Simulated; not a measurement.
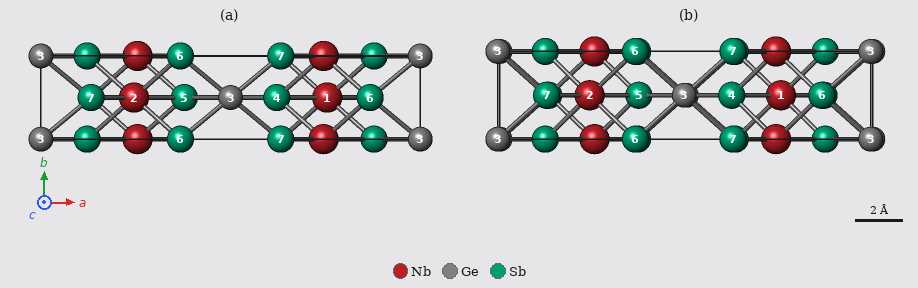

The structure of crystalline Nb$_{2}$GeSb$_{4}$ (built on the Ti2NiS4-12 type type) before (left) and after (right) a relaxation, at one scale.

The picture is a ball-and-stick view of the conventional cell (2 times the calculation's cell), seen along the c axis. Lengths and directions refer to the drawn axes.

Computed with DFT, r2SCAN+rVV10, plane waves, PAW. Set-up: plane-wave cutoff 500 eV; k-point mesh 6 × 6 × 4; occupations fermi dirac; smearing width 0.03 eV; no spin polarisation; cell and atoms relaxed; force threshold 0.01 eV/Å; at most 120 steps.

Question: Describe what moved and what it gained.

Answer: The energy falls by 11.0 meV per atom in 7 accepted moves (9 points after the start). The largest force component goes from 0.099 to 0.0014 eV/Å. The pressure goes from 1.58 to 0.01 GPa. The line search rejected the trial step at point 1 of the run, counted from 0. The SCF was repeated once at an unchanged geometry on a basis and grid sized afresh for the cell, which shifted the energy by 0.2 meV per atom at most. The largest moves relative to the cell, 0.045 Å, are those of Sb4 and Sb5. Sb4 goes along +a. By element the largest moves are Sb 0.045 Å, Nb 0.012 Å. Ge stays in place. Cell: a 16.869 → 16.680 Å (−1.1 %), b 3.558 → 3.751 Å (+5.4 %), c 5.770 → 5.775 Å (+0.1 %), β 105.9° → 108.0°. Volume +3.2 %. Some distances before and after: Ge3–Sb4 2.969 → 2.910 Å, Nb1–Sb7 2.828 → 2.867 Å, Ge3–Sb6 2.851 → 2.885 Å, Nb1–Sb4 2.857 → 2.839 Å. Among the angles between lasting bonds that change: Sb5–Nb1–Sb5 78.0° → 83.6°, Nb1–Sb5–Nb1 78.0° → 83.6°, Sb5–Nb1–Sb7 102.0° → 97.4°. The space group stays C2/m (No. 12). Cost: 3.2 min on 4 threads of Arm Neoverse V2, on a shared host, peak memory 1.4 GiB.
